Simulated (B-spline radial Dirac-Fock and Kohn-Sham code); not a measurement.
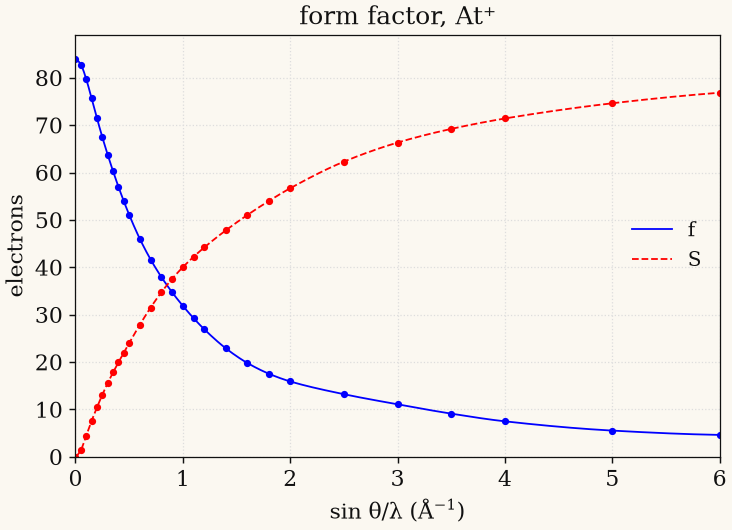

Figure. The X-ray form factor f and the incoherent scattering function S against sin θ/λ. The figure is for astatine in charge state +1 (At⁺) ([Xe] 4f14 5d10 6s1 6p5), which is not the ground configuration. The calculation used the spherical Dirac–Fock density (average of configuration), S by Waller and Hartree (a radial B-spline solver).

f starts at 84, the number of electrons, falls to half near sin θ/λ = 0.69 Å⁻¹, and is 51.1 at sin θ/λ = 0.50 Å⁻¹ and 31.9 at sin θ/λ = 1.00 Å⁻¹. S rises from 0 to 24.0 at sin θ/λ = 0.50 Å⁻¹ and tends to 84. The initial fall is set by Σ⟨r²⟩ = 66.5 bohr².
